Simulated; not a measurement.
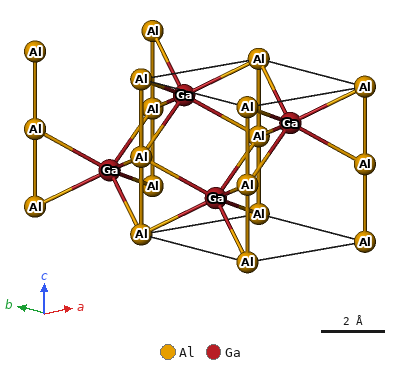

This is the input geometry for a relaxation of a crystal of AlGa (a generated structure, set up in P6_3/mmc). Style: ball-and-stick. Shown: the cell of the calculation, repeated 1 × 2 × 1 with one cell outlined, from a free direction.

Method: DFT PBE, scalar-relativistic, plane waves, PAW.

The input:
```yaml
crystal:
  lattice:
    - [4.1332379954, 0.0, 0.0]
    - [-2.0666189977, 3.5794891039, 0.0]
    - [0.0, 0.0, 5.3332661]
  atoms:
    - { symbol: Al, position: [0.0, 0.0, 0.0] }
    - { symbol: Al, position: [0.0, 0.0, 0.5] }
    - { symbol: Ga, position: [0.3333333333, 0.6666666667, 0.25] }
    - { symbol: Ga, position: [0.6666666667, 0.3333333333, 0.75] }
basis:
  ecutwfc: 420
kpoints:
  mp_grid: { grid: [12, 12, 10] }
hamiltonian:
  xc: pbe
scf:
  occupations: { method: fermi_dirac, width: 0.15 }
output:
  forces: true
  stress: true
  eigenvalues: true
relax:
  adjacent_minimum: "off"
  f_tol: 0.001
  max_steps: 60
  cell: { stress_tol: 0.01 }
```

Command:
```bash
dft run input.yaml --threads 1 --pin off --max-ram 3072MiB --backend cpu --events-out ev --progress --plain --runs-dir out
```

**Predict the outcome.**

The energy falls by 0.5 meV per cell of the calculation in 2 accepted moves (3 points after the start). All forces vanish by symmetry, so only the cell relaxes. The pressure goes from 0.10 to 0.00 GPa. At 1 point the geometry stayed and the basis and grid were re-selected for the new cell (energy shift of less than 0.05 meV per cell of the calculation at most each time). No atom moves by more than 0.005 Å relative to the cell. Cell: a = b 4.133 → 4.126 Å (−0.2 %), c 5.333 → 5.358 Å (+0.5 %). Volume +0.1 %. Some distances before and after: Al1–Al2 2.667 → 2.679 Å. The space group stays P6_3/mmc (No. 194).

The structure at the end:

```
CELL_PARAMETERS angstrom
4.12606 0.00000 0.00000
-2.06303 3.57327 0.00000
0.00000 0.00000 5.35839
ATOMIC_POSITIONS crystal
Al 0.00000 0.00000 0.00000
Al 0.00000 0.00000 0.50000
Ga 0.33333 0.66667 0.25000
Ga 0.66667 0.33333 0.75000
```

Timing: the PBE cell relaxation behind this (4 atoms in its input) needed 29 s (wall time) on one thread of Intel Xeon Platinum 8488C (Sapphire Rapids), with a peak memory of 0.5 GiB. The host was shared with other jobs. The program was a development build.
